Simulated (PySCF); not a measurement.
# C4H8OSi: core binding energies at several levels of theory, part 3 of 4

PySCF 2.14.0. Atoms count from 0. Earlier steps stand in the parts before.

**7. X-ray photoelectron lines: HF, X2C**

What the job is given:

```
{"job": {"kind": "xps", "xc": "HF"}, "charge": 0, "multiplicity": 1}
Si     2.562329     0.552561     0.639930
O      1.060053     0.081080     0.070832
C     -0.107076     0.183661     0.755992
C     -1.269821    -0.190357     0.246027
C     -2.713905    -0.327916     0.421280
C     -2.023230    -0.742418    -0.874862
H      2.914448    -0.203005     1.881011
H      2.572104     2.014656     0.951297
H      3.523486     0.244518    -0.450078
H     -0.049023     0.596893     1.772559
H     -3.095600    -1.121865     1.073841
H     -3.338683     0.572802     0.404023
H     -1.935004    -1.813362    -1.090789
H     -2.176677    -0.118071    -1.762582
```

Method: delta-SCF UKS HF, pcX-2 on the ionised atom, pcseg-1 elsewhere, spin-free X2C.

Output:

```text
ground state, core basis on atom 0 (Si), 170 functions
  cycle   1  E = -520.44123816  |g| = 5.67e-01
  cycle   2  E = -520.52229658  |g| = 2.78e-01
  cycle   3  E = -520.53774234  |g| = 8.47e-02
  cycle   4  E = -520.53964602  |g| = 1.67e-02
  cycle   5  E = -520.53973303  |g| = 4.44e-03
  cycle   6  E = -520.53974029  |g| = 1.37e-03
  cycle   7  E = -520.53974143  |g| = 6.10e-04
  cycle   8  E = -520.53974163  |g| = 1.88e-04
  E(ground) = -520.53974163 Eh
hole in Si 1s of atom 0
  cycle   1  E = -451.56819474  |g| = 4.31e+00
  cycle   2  E = -452.51597596  |g| = 9.91e-01
  cycle   3  E = -452.60480870  |g| = 9.46e-02
  cycle   4  E = -452.60711027  |g| = 3.90e-02
  cycle   5  E = -452.60773352  |g| = 8.29e-03
  cycle   6  E = -452.60780021  |g| = 3.72e-03
  cycle   7  E = -452.60782140  |g| = 2.01e-03
  cycle   8  E = -452.60782897  |g| = 8.89e-04
  cycle   9  E = -452.60783057  |g| = 4.49e-04
  E(ion) = -452.60783057 Eh   <S^2> = 0.7543   hole on atom = 1.000   binding energy = 1848.521 eV
hole in Si 2p of atom 0
  cycle   1  E = -516.28321552  |g| = 1.20e+00
  cycle   2  E = -516.56958470  |g| = 3.80e-01
  cycle   3  E = -516.59357055  |g| = 4.07e-02
  cycle   4  E = -516.59433833  |g| = 2.17e-02
  cycle   5  E = -516.59460580  |g| = 7.43e-03
  cycle   6  E = -516.59468986  |g| = 3.91e-03
  cycle   7  E = -516.59471693  |g| = 1.93e-03
  cycle   8  E = -516.59472404  |g| = 9.39e-04
  cycle   9  E = -516.59472556  |g| = 4.08e-04
  E(ion) = -516.59472556 Eh   <S^2> = 0.7578   hole on atom = 1.002   binding energy = 107.349 eV
  2p3/2 = 107.141 eV   2p1/2 = 107.736 eV
ground state, core basis on atom 1 (O), 159 functions
  cycle   1  E = -520.50212132  |g| = 3.87e-02
  cycle   2  E = -520.50227614  |g| = 9.91e-03
  cycle   3  E = -520.50229090  |g| = 5.74e-03
  cycle   4  E = -520.50229721  |g| = 5.70e-04
  cycle   5  E = -520.50229738  |g| = 1.99e-04
  E(ground) = -520.50229738 Eh
hole in O 1s of atom 1
  cycle   1  E = -499.91933310  |g| = 2.21e+00
  cycle   2  E = -500.43664631  |g| = 1.19e+00
  cycle   3  E = -500.74555499  |g| = 1.15e-01
  cycle   4  E = -500.74991180  |g| = 3.39e-02
  cycle   5  E = -500.75051604  |g| = 1.44e-02
  cycle   6  E = -500.75075783  |g| = 5.60e-03
  cycle   7  E = -500.75079417  |g| = 1.79e-03
  cycle   8  E = -500.75079885  |g| = 9.64e-04
  cycle   9  E = -500.75080145  |g| = 7.83e-04
  cycle  10  E = -500.75080402  |g| = 7.23e-04
  cycle  11  E = -500.75080760  |g| = 6.69e-04
  cycle  12  E = -500.75081589  |g| = 5.31e-04
  cycle  13  E = -500.75082595  |g| = 2.62e-04
  E(ion) = -500.75082595 Eh   <S^2> = 0.7715   hole on atom = 1.000   binding energy = 537.465 eV
ground state, core basis on atom 2 (C), 159 functions
  cycle   1  E = -520.46977488  |g| = 5.20e-02
  cycle   2  E = -520.47006244  |g| = 3.12e-02
  cycle   3  E = -520.47023378  |g| = 3.96e-03
  cycle   4  E = -520.47023836  |g| = 1.03e-03
  cycle   5  E = -520.47023876  |g| = 4.32e-04
  E(ground) = -520.47023876 Eh
hole in C 1s of atom 2
  cycle   1  E = -509.16899870  |g| = 1.50e+00
  cycle   2  E = -509.46101190  |g| = 9.21e-01
  cycle   3  E = -509.73799742  |g| = 1.41e-01
  cycle   4  E = -509.74801079  |g| = 4.26e-02
  cycle   5  E = -509.74962634  |g| = 2.38e-02
  cycle   6  E = -509.75107625  |g| = 1.67e-02
  cycle   7  E = -509.75235330  |g| = 1.28e-02
  cycle   8  E = -509.75320946  |g| = 9.30e-03
  cycle   9  E = -509.75399917  |g| = 4.89e-03
  cycle  10  E = -509.75412891  |g| = 1.79e-03
  cycle  11  E = -509.75413774  |g| = 9.11e-04
  cycle  12  E = -509.75413971  |g| = 4.08e-04
  E(ion) = -509.75413971 Eh   <S^2> = 0.9624   hole on atom = 1.000   binding energy = 291.600 eV
ground state, core basis on atom 3 (C), 159 functions
  cycle   1  E = -520.47067263  |g| = 3.12e-02
  cycle   2  E = -520.47078714  |g| = 9.47e-03
  cycle   3  E = -520.47080334  |g| = 4.88e-03
  cycle   4  E = -520.47080888  |g| = 4.91e-04
  E(ground) = -520.47080888 Eh
hole in C 1s of atom 3
  cycle   1  E = -509.23812910  |g| = 1.51e+00
  cycle   2  E = -509.51953384  |g| = 9.51e-01
  cycle   3  E = -509.81577077  |g| = 1.38e-01
  cycle   4  E = -509.82505429  |g| = 4.67e-02
  cycle   5  E = -509.82648574  |g| = 2.38e-02
  cycle   6  E = -509.82760943  |g| = 1.54e-02
  cycle   7  E = -509.82838642  |g| = 1.11e-02
  cycle   8  E = -509.82901078  |g| = 8.19e-03
  cycle   9  E = -509.82943067  |g| = 3.99e-03
  cycle  10  E = -509.82953911  |g| = 1.74e-03
  cycle  11  E = -509.82955206  |g| = 6.70e-04
  cycle  12  E = -509.82955341  |g| = 2.75e-04
  E(ion) = -509.82955341 Eh   <S^2> = 0.8954   hole on atom = 1.000   binding energy = 289.563 eV
ground state, core basis on atom 4 (C), 159 functions
  cycle   1  E = -520.46714696  |g| = 2.85e-02
  cycle   2  E = -520.46725006  |g| = 6.35e-03
  cycle   3  E = -520.46726025  |g| = 3.06e-03
  cycle   4  E = -520.46726262  |g| = 4.81e-04
  E(ground) = -520.46726262 Eh
hole in C 1s of atom 4
  cycle   1  E = -509.22538515  |g| = 1.50e+00
  cycle   2  E = -509.56095141  |g| = 8.19e-01
  cycle   3  E = -509.78267026  |g| = 1.20e-01
  cycle   4  E = -509.78916859  |g| = 3.14e-02
  cycle   5  E = -509.78989676  |g| = 1.75e-02
  cycle   6  E = -509.79040687  |g| = 1.05e-02
  cycle   7  E = -509.79065868  |g| = 5.18e-03
  cycle   8  E = -509.79073125  |g| = 2.39e-03
  cycle   9  E = -509.79074899  |g| = 1.59e-03
  cycle  10  E = -509.79075759  |g| = 1.42e-03
  cycle  11  E = -509.79076885  |g| = 1.28e-03
  cycle  12  E = -509.79079003  |g| = 1.04e-03
  cycle  13  E = -509.79081562  |g| = 6.55e-04
  cycle  14  E = -509.79082383  |g| = 3.52e-04
  E(ion) = -509.79082383 Eh   <S^2> = 0.8018   hole on atom = 1.000   binding energy = 290.521 eV
ground state, core basis on atom 5 (C), 159 functions
  cycle   1  E = -520.46729080  |g| = 2.73e-02
  cycle   2  E = -520.46737831  |g| = 4.87e-03
  cycle   3  E = -520.46738438  |g| = 2.22e-03
  cycle   4  E = -520.46738565  |g| = 3.56e-04
  E(ground) = -520.46738565 Eh
hole in C 1s of atom 5
  cycle   1  E = -509.22823682  |g| = 1.50e+00
  cycle   2  E = -509.56294031  |g| = 8.21e-01
  cycle   3  E = -509.78599454  |g| = 1.19e-01
  cycle   4  E = -509.79244007  |g| = 2.91e-02
  cycle   5  E = -509.79314321  |g| = 1.67e-02
  cycle   6  E = -509.79364796  |g| = 9.89e-03
  cycle   7  E = -509.79388608  |g| = 4.70e-03
  cycle   8  E = -509.79394181  |g| = 2.36e-03
  cycle   9  E = -509.79395866  |g| = 1.65e-03
  cycle  10  E = -509.79396746  |g| = 1.45e-03
  cycle  11  E = -509.79397971  |g| = 1.31e-03
  cycle  12  E = -509.79400239  |g| = 1.07e-03
  cycle  13  E = -509.79403022  |g| = 6.76e-04
  cycle  14  E = -509.79403912  |g| = 3.69e-04
  E(ion) = -509.79403912 Eh   <S^2> = 0.8023   hole on atom = 1.000   binding energy = 290.437 eV
```

Run time: 73 s. Hardware: 1 thread of Arm Neoverse N1, shared host; peak memory 0.64 GiB.

Binding energies by hole, beside the orbital energy of the ground state; the difference holds orbital relaxation and, for a density functional, its self-interaction error:

| hole | stands for | environment | ΔSCF (eV; 2p as the shell's mean) | −ε (eV) | ⟨S²⟩ |
| --- | --- | --- | --- | --- | --- |
| Si1s on Si0 | Si0 | silicon bonded to O, 3 H | 1848.52 | 1876.8 | 0.754 |
| Si2p on Si0 | Si0 | silicon bonded to O, 3 H | 107.34 | 115.8 | 0.758 |
| O1s on O1 | O1 | oxygen bonded to C, Si | 537.46 | 560.1 | 0.771 |
| C1s on C2 | C2 | alkene carbon bearing oxygen | 291.60 (doubtful) | 307.5 | 0.962 |
| C1s on C3 | C3 | β carbon of an enol-ether or enamine type C=C | 289.56 (doubtful) | 305.7 | 0.895 |
| C1s on C4 | C4 | three-membered-ring carbon | 290.52 | 305.9 | 0.802 |
| C1s on C5 | C5 | three-membered-ring carbon | 290.44 | 305.8 | 0.802 |

Doubtful: the ion did not converge, its hole moved, or its ⟨S²⟩ is well above 0.75.

With the spin-orbit splitting: Si0 2p3/2 107.14, 2p1/2 107.74 eV. The table gives each 2p level as the mean over the whole 2p shell (two parts 2p3/2, one part 2p1/2), which differs a little from the single hole in the log.

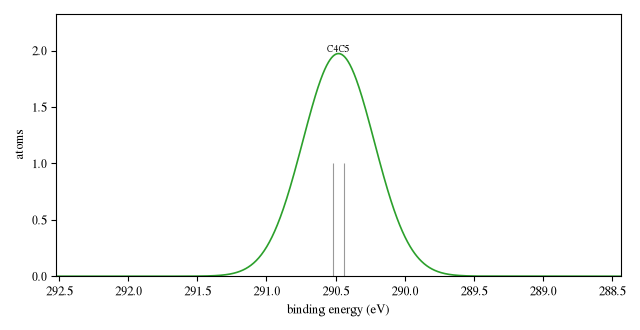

The C1s photoelectron lines, weighted by the number of atoms. Only 2 of the 4 C atoms are covered by sound results. Lines are broadened to a width of 0.60 eV (Gaussian).

**8. Core-electron binding energies: SCAN, X2C**

The job, as its differences from that of step 7:

```diff
@@ -1,2 +1,2 @@
-{"job": {"kind": "xps", "xc": "HF"}, "charge": 0, "multiplicity": 1}
+{"job": {"kind": "xps", "basis": "pcX-1"}, "charge": 0, "multiplicity": 1}
 Si     2.562329     0.552561     0.639930
```

Method: delta-SCF UKS SCAN, pcX-1 on the ionised atom, pcseg-1 elsewhere, spin-free X2C.

Output:

```text
ground state, core basis on atom 0 (Si), 150 functions
  cycle   1  E = -522.39374019  |g| = 6.41e-01
  cycle   2  E = -522.19536258  |g| = 1.17e+00
  cycle   3  E = -522.47950864  |g| = 1.38e-01
  cycle   4  E = -522.48213560  |g| = 8.09e-02
  cycle   5  E = -522.48363340  |g| = 3.16e-02
  cycle   6  E = -522.48389781  |g| = 7.28e-03
  cycle   7  E = -522.48390907  |g| = 9.23e-04
  cycle   8  E = -522.48391054  |g| = 6.72e-04
  cycle   9  E = -522.48391158  |g| = 8.75e-05
  E(ground) = -522.48488644 Eh
hole in Si 1s of atom 0
  cycle   1  E = -453.52966616  |g| = 4.35e+00
  cycle   2  E = -451.39216957  |g| = 2.61e+00
  cycle   3  E = -438.66827020  |g| = 4.61e+00
  cycle   4  E = -454.16298043  |g| = 7.88e-01
  cycle   5  E = -454.52504696  |g| = 3.58e-01
  cycle   6  E = -454.55587655  |g| = 2.24e-01
  cycle   7  E = -454.57669369  |g| = 5.35e-02
  cycle   8  E = -454.57831909  |g| = 1.32e-02
  cycle   9  E = -454.57838402  |g| = 8.01e-03
  cycle  10  E = -454.57841802  |g| = 2.66e-03
  cycle  11  E = -454.57842185  |g| = 4.92e-04
  E(ion) = -454.58756710 Eh   <S^2> = 0.7522   hole on atom = 1.000   binding energy = 1847.580 eV
hole in Si 2p of atom 0
  cycle   1  E = -518.18688138  |g| = 1.22e+00
  cycle   2  E = -516.22573879  |g| = 1.70e+00
  cycle   3  E = -517.93852636  |g| = 9.46e-01
  cycle   4  E = -518.45355466  |g| = 2.85e-01
  cycle   5  E = -518.47639735  |g| = 2.37e-01
  cycle   6  E = -518.50076288  |g| = 5.04e-02
  cycle   7  E = -518.50175059  |g| = 2.15e-02
  cycle   8  E = -518.50195217  |g| = 6.32e-03
  cycle   9  E = -518.50197283  |g| = 1.03e-03
  cycle  10  E = -518.50197311  |g| = 5.44e-04
  cycle  11  E = -518.50197297  |g| = 2.05e-04
  E(ion) = -518.51403849 Eh   <S^2> = 0.7514   hole on atom = 1.002   binding energy = 108.052 eV
  2p3/2 = 107.794 eV   2p1/2 = 108.417 eV
ground state, core basis on atom 1 (O), 138 functions
  cycle   1  E = -522.38798933  |g| = 3.56e-02
  cycle   2  E = -522.38801746  |g| = 2.84e-02
  cycle   3  E = -522.38818062  |g| = 1.99e-02
  cycle   4  E = -522.38826148  |g| = 4.72e-03
  cycle   5  E = -522.38826973  |g| = 1.51e-03
  cycle   6  E = -522.38826989  |g| = 3.03e-04
  E(ground) = -522.42845624 Eh
hole in O 1s of atom 1
  cycle   1  E = -501.77531393  |g| = 2.23e+00
  cycle   2  E = -500.74147638  |g| = 2.45e+00
  cycle   3  E = -502.25196867  |g| = 7.98e-01
  cycle   4  E = -502.40400300  |g| = 6.09e-01
  cycle   5  E = -502.60153754  |g| = 7.43e-02
  cycle   6  E = -502.60310904  |g| = 3.06e-02
  cycle   7  E = -502.60353689  |g| = 1.08e-02
  cycle   8  E = -502.60359905  |g| = 1.90e-03
  cycle   9  E = -502.60360142  |g| = 9.01e-04
  cycle  10  E = -502.60360231  |g| = 4.29e-04
  E(ion) = -502.64477141 Eh   <S^2> = 0.7619   hole on atom = 1.000   binding energy = 538.341 eV
ground state, core basis on atom 2 (C), 138 functions
  cycle   1  E = -522.38576753  |g| = 3.94e-02
  cycle   2  E = -522.38470740  |g| = 7.65e-02
  cycle   3  E = -522.38602563  |g| = 1.15e-02
  cycle   4  E = -522.38605600  |g| = 5.05e-03
  cycle   5  E = -522.38606472  |g| = 1.31e-03
  cycle   6  E = -522.38606467  |g| = 2.88e-04
  E(ground) = -522.42904471 Eh
hole in C 1s of atom 2
  cycle   1  E = -511.08547910  |g| = 1.51e+00
  cycle   2  E = -509.77041568  |g| = 2.18e+00
  cycle   3  E = -511.53450790  |g| = 5.03e-01
  cycle   4  E = -511.57256073  |g| = 4.25e-01
  cycle   5  E = -511.65558819  |g| = 1.25e-01
  cycle   6  E = -511.66170481  |g| = 3.98e-02
  cycle   7  E = -511.66249334  |g| = 7.63e-03
  cycle   8  E = -511.66258068  |g| = 4.11e-03
  cycle   9  E = -511.66261823  |g| = 3.52e-03
  cycle  10  E = -511.66263399  |g| = 1.54e-03
  cycle  11  E = -511.66263836  |g| = 7.74e-04
  cycle  12  E = -511.66263775  |g| = 3.07e-04
  E(ion) = -511.70460831 Eh   <S^2> = 0.7995   hole on atom = 1.000   binding energy = 291.827 eV
ground state, core basis on atom 3 (C), 138 functions
  cycle   1  E = -522.38519621  |g| = 5.22e-02
  cycle   2  E = -522.38268449  |g| = 1.09e-01
  cycle   3  E = -522.38577930  |g| = 1.31e-02
  cycle   4  E = -522.38581166  |g| = 6.16e-03
  cycle   5  E = -522.38581835  |g| = 1.76e-03
  cycle   6  E = -522.38581958  |g| = 2.70e-04
  E(ground) = -522.42942106 Eh
hole in C 1s of atom 3
  cycle   1  E = -511.14428470  |g| = 1.52e+00
  cycle   2  E = -509.99118200  |g| = 2.11e+00
  cycle   3  E = -511.59046134  |g| = 5.77e-01
  cycle   4  E = -511.63913374  |g| = 4.81e-01
  cycle   5  E = -511.72779426  |g| = 9.07e-02
  cycle   6  E = -511.73118388  |g| = 1.71e-02
  cycle   7  E = -511.73133927  |g| = 1.11e-02
  cycle   8  E = -511.73142934  |g| = 4.52e-03
  cycle   9  E = -511.73146120  |g| = 3.52e-03
  cycle  10  E = -511.73147792  |g| = 1.21e-03
  cycle  11  E = -511.73147961  |g| = 5.36e-04
  cycle  12  E = -511.73147984  |g| = 2.33e-04
  E(ion) = -511.77455216 Eh   <S^2> = 0.7965   hole on atom = 1.000   binding energy = 289.934 eV
ground state, core basis on atom 4 (C), 138 functions
  cycle   1  E = -522.38512840  |g| = 4.16e-02
  cycle   2  E = -522.38438114  |g| = 6.69e-02
  cycle   3  E = -522.38546013  |g| = 1.41e-02
  cycle   4  E = -522.38550224  |g| = 6.40e-03
  cycle   5  E = -522.38551198  |g| = 1.24e-03
  cycle   6  E = -522.38551324  |g| = 3.63e-04
  E(ground) = -522.42840384 Eh
hole in C 1s of atom 4
  cycle   1  E = -511.13367963  |g| = 1.51e+00
  cycle   2  E = -510.33296321  |g| = 1.88e+00
  cycle   3  E = -511.59231654  |g| = 4.86e-01
  cycle   4  E = -511.62099696  |g| = 4.12e-01
  cycle   5  E = -511.69922753  |g| = 8.50e-02
  cycle   6  E = -511.70169337  |g| = 3.51e-02
  cycle   7  E = -511.70227595  |g| = 9.71e-03
  cycle   8  E = -511.70232231  |g| = 4.39e-03
  cycle   9  E = -511.70233769  |g| = 1.34e-03
  cycle  10  E = -511.70233934  |g| = 8.41e-04
  cycle  11  E = -511.70234174  |g| = 5.15e-04
  cycle  12  E = -511.70234223  |g| = 3.02e-04
  E(ion) = -511.74453558 Eh   <S^2> = 0.7705   hole on atom = 1.000   binding energy = 290.723 eV
ground state, core basis on atom 5 (C), 138 functions
  cycle   1  E = -522.38489579  |g| = 4.33e-02
  cycle   2  E = -522.38443448  |g| = 5.92e-02
  cycle   3  E = -522.38530252  |g| = 4.92e-03
  cycle   4  E = -522.38529985  |g| = 5.90e-03
  cycle   5  E = -522.38530670  |g| = 9.13e-04
  cycle   6  E = -522.38530777  |g| = 3.41e-04
  E(ground) = -522.42823052 Eh
hole in C 1s of atom 5
  cycle   1  E = -511.13595444  |g| = 1.51e+00
  cycle   2  E = -510.32793205  |g| = 1.89e+00
  cycle   3  E = -511.60126004  |g| = 4.64e-01
  cycle   4  E = -511.63333855  |g| = 3.71e-01
  cycle   5  E = -511.70122335  |g| = 9.13e-02
  cycle   6  E = -511.70407757  |g| = 4.08e-02
  cycle   7  E = -511.70479570  |g| = 1.00e-02
  cycle   8  E = -511.70484869  |g| = 4.11e-03
  cycle   9  E = -511.70486380  |g| = 1.46e-03
  cycle  10  E = -511.70486724  |g| = 7.57e-04
  cycle  11  E = -511.70486761  |g| = 4.84e-04
  E(ion) = -511.74724036 Eh   <S^2> = 0.7711   hole on atom = 1.000   binding energy = 290.645 eV
```

Wall time 73 s (1 thread of Arm Neoverse N1, shared host); peak memory 0.45 GiB.

The holes in one table. −ε is the ground-state orbital energy:

```
       hole  stands for                                    environment  ΔSCF (eV; 2p as the shell's mean)  −ε (eV)   ⟨S²⟩
Si1s on Si0         Si0                       silicon bonded to O, 3 H                            1847.58   1794.2  0.752
Si2p on Si0         Si0                       silicon bonded to O, 3 H                             108.00     97.0  0.751
  O1s on O1          O1                         oxygen bonded to C, Si                             538.34    516.9  0.762
  C1s on C2          C2                   alkene carbon bearing oxygen                             291.83    275.1  0.800
  C1s on C3          C3  β carbon of an enol-ether or enamine type C=C                             289.93    273.5  0.796
  C1s on C4          C4                     three-membered-ring carbon                             290.72    273.8  0.770
  C1s on C5          C5                     three-membered-ring carbon                             290.64    273.7  0.771
```

With the spin-orbit splitting: Si0 2p3/2 107.79, 2p1/2 108.42 eV. The table gives each 2p level as the mean over the whole 2p shell (two parts 2p3/2, one part 2p1/2), which differs a little from the single hole in the log.

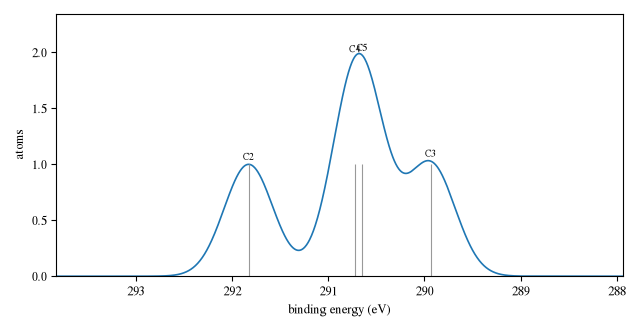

The C1s photoelectron lines, weighted by the number of atoms. Lines are broadened to a width of 0.60 eV (Gaussian).

(Continued in part 4 of 4.)
